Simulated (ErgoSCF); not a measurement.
# LiSH (SMILES [Li][SH]): a first try and a second

Wanted: the vertical excitations of LiSH, SVWN5/6-31+G* (spherical functions).

The results are computed with ErgoSCF 3.8.

5 further runs of the same task are left out: 3 that didn't finish, 2 set aside as unsound or not needed.

## 1. The system as given

LiSH: 3 atoms, total charge 0, spin state singlet. As SMILES, `[Li][SH]`. The shape comes from GFN2-xTB, which is rough for such elements, and wasn't checked as a minimum.

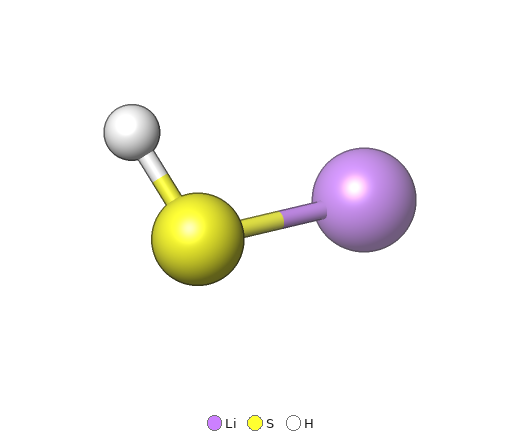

The structure, seen from a chosen angle (lithium purple, sulfur yellow, hydrogen white).

## 2. The input as first written

File input.ego:

```
set_nthreads("env")
molecule_inline Angstrom
Li 1.046220 -1.115940 0.443480
S  -0.640040 -0.078440 -0.356350
H  -0.406180 1.194390 -0.087130
EOF
tmpdir = "."
XC.type = "GC2"
J_K.threshold_2el_K = 0.0001
scf.convergence_threshold = 1e-06
lr.max_iterations = 30
scf.max_number_of_iterations = 85
scf.output_mulliken_pop = 1
basis = "6-31+G*"
charge = 0
J_K.threshold_2el_J = 0.0001
get_excited_state "SVWN5" 3
```

The basis set 6-31+G* is read from a file made from the Basis Set Exchange's data (not shown).

Launch:

```bash
$ ergo < input.ego
```

Log:

```text
INMA ERGO version 3.8
[... 5 lines left out ...]
INMA  convergence_threshold := 1e-06
[... 34 lines left out ...]
INDE PURIFICATION CONVERGED after 47 iterations
[... 19 lines left out ...]
INDE PURIFICATION CONVERGED after 25 iterations
[... 19 lines left out ...]
INDE PURIFICATION CONVERGED after 34 iterations
[... 18 lines left out ...]
INDE PURIFICATION CONVERGED after 35 iterations
[... 18 lines left out ...]
INDE PURIFICATION CONVERGED after 34 iterations
[... 22 lines left out ...]
INDE PURIFICATION CONVERGED after 33 iterations
[... 21 lines left out ...]
INDE PURIFICATION CONVERGED after 33 iterations
[... 21 lines left out ...]
INDE PURIFICATION CONVERGED after 33 iterations
[... 21 lines left out ...]
INDE PURIFICATION CONVERGED after 33 iterations
[... 19 lines left out ...]
INSC SCF: dipole_moment_x [atomic units] =       2.17208487
[... 32 lines left out ...]
ERIN error in get_basis_func_pair_list
ERMA error in compute_J_by_boxes_nosymm
ERMA Error encountered: E[2]*x failed
```

Standard output:

```text
Inline main molecule with 3 atoms.
Step  1: ssize:   6 |r|=    0.0525591 shift=  0.100940
Step  2: ssize:  12 |r|=    0.0289945 shift=  0.100672
Step  3: ssize:  18 |r|=    0.0286549 shift=  0.100640
Step  4: ssize:  24 |r|=    0.0286665 shift=  0.100584
Step  5: ssize:  30 |r|=    0.0297998 shift=  0.100573
Step  6: ssize:  36 |r|=    0.0307241 shift=  0.100541
Step  7: ssize:  42 |r|=     0.030537 shift=  0.100539
Step  8: ssize:  48 |r|=    0.0323573 shift=  0.100511
Step  9: ssize:  54 |r|=    0.0322203 shift=  0.100473
Step 10: ssize:  60 |r|=    0.0322681 shift=  0.100448
Step 11: ssize:  66 |r|=    0.0320808 shift=  0.100438
Step 12: ssize:  72 |r|=    0.0332856 shift=  0.100412
Step 13: ssize:  78 |r|=     0.034832 shift=  0.100388
Step 14: ssize:  84 |r|=    0.0353976 shift=  0.100363
Step 15: ssize:  90 |r|=    0.0370325 shift=  0.100336
Step 16: ssize:  96 |r|=    0.0376703 shift=  0.100333
Step 17: ssize: 102 |r|=    0.0385611 shift=  0.100318
Step 18: ssize: 108 |r|=    0.0430447 shift=  0.100261
Step 19: ssize: 114 |r|=    0.0583582 shift=  0.100121
Step 20: ssize: 120 |r|=      7.77805 shift=  0.000000
```

It took 44 s on 1 thread of Intel Xeon at 2.50GHz (Skylake/Cascade Lake), shared host; peak memory 0.27 GiB.

## 3. What went wrong

The iterations ended before the threshold was met.

The log says `ERMA Error encountered: E[2]*x failed`. The cause is that the screening of the two-electron integrals is far too loose. The sound input differs in these keys, not all of which need be the cause: threshold j 1e-12 in place of 0.0001; threshold k 1e-12 in place of 0.0001.

## 4. The mended input

File run.inp:

```
# single point, HLiS
set_nthreads(1)
tmpdir = "."
scf.max_number_of_iterations = 100
scf.convergence_threshold = 1e-06
spin_polarization = 0
scf.output_mulliken_pop = 1
lr.max_iterations = 30
basis = "6-31+G*"
XC.type = "GC2"
molecule_inline Angstrom
Li       1.046220      -1.115940       0.443480
S       -0.640040      -0.078440      -0.356350
H       -0.406180       1.194390      -0.087130
EOF
get_excited_state "SVWN5" 3
```

The basis set 6-31+G* is read from a file made from the Basis Set Exchange's data (not shown).

Launch:

```bash
$ ergo run.inp
```

Log:

```text
[...]
INSC SCF_general constructor, number of basis functions: 42
[...]
INSC Energy   1 =       -165.38881058101
[...]
INDE PURIFICATION CONVERGED after 30 iterations
[...]
INDE PURIFICATION CONVERGED after 50 iterations
[...]
INDE PURIFICATION CONVERGED after 33 iterations
[...]
INDE PURIFICATION CONVERGED after 33 iterations
[...]
INDE E(LUMO) - E(HOMO) <=          0.13572068871 =          3.69314809961 eV
[...]
INSC Energy  15 =       -404.80070180553  ( diff     -0.000000000005400 )
[...]
RESC CONVERGED after  15 iterations.
RESC FINAL ENERGY:       -404.80070180553
[...]
INSC SCF: dipole_moment_x [atomic units] =       2.18452473
INSC SCF: dipole_moment_y [atomic units] =      -1.03955976
INSC SCF: dipole_moment_z [atomic units] =       1.07019065
[...]
```

On the terminal:

```text
Inline main molecule with 3 atoms.
Step  1: ssize:   6 |r|=    0.0256373 shift=  0.104173
Step  2: ssize:  12 |r|=   0.00326724 shift=  0.103704
Step  3: ssize:  18 |r|=   0.00642568 shift=  0.128980
Step  4: ssize:  22 |r|=   0.00374211 shift=  0.153507
STATE 1 TRANSITION MOMENT:            -0.303923 ENERGY             2.821586 eV
STATE 2 TRANSITION MOMENT:             0.679383 ENERGY             3.508475 eV
STATE 3 TRANSITION MOMENT:          -0.00369886 ENERGY             4.177148 eV
STATE 1 TRANSITION MOMENT:           -0.0625304 ENERGY             2.821586 eV
STATE 2 TRANSITION MOMENT:            -0.172066 ENERGY             3.508475 eV
STATE 3 TRANSITION MOMENT:          -0.00076868 ENERGY             4.177148 eV
STATE 1 TRANSITION MOMENT:             0.559647 ENERGY             2.821586 eV
STATE 2 TRANSITION MOMENT:             0.349724 ENERGY             3.508475 eV
STATE 3 TRANSITION MOMENT:           0.00681928 ENERGY             4.177148 eV
Eigenvalue  1:     0.103691358 Tran.Mom.:      0.63990928
Eigenvalue  2:     0.128934065 Tran.Mom.:     0.783246699
Eigenvalue  3:     0.153507366 Tran.Mom.:   0.00779582967
```

Wall time 13 s (1 thread of Intel Xeon at 2.50GHz (Skylake/Cascade Lake), shared host); peak memory 0.27 GiB.

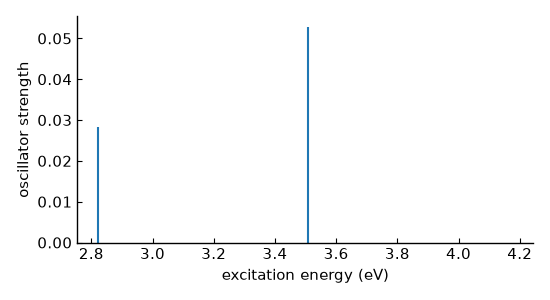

Vertical excitations as sticks.

The roots found:

| excited state | energy (eV) | strength |
| --- | --- | --- |
| 1 | 2.822 | 0.0283 |
| 2 | 3.508 | 0.0527 |
| 3 | 4.177 | 0.0000 |

## 5. Outcome

At SVWN5/6-31+G* (spherical functions):

| quantity | value |
| --- | --- |
| total energy | -404.80070 Eh |
| dipole moment | 6.72 D |
| lowest excitation energy | 2.82 eV |

In words: The brightest of the 3 transitions from the ground state lies at 3.51 eV (353 nm, f = 0.053); the lowest, at 2.82 eV, has f = 0.028. Mulliken charges run from -0.43 on S2 to +0.32 on Li1; in a basis this large or diffuse they mean little.
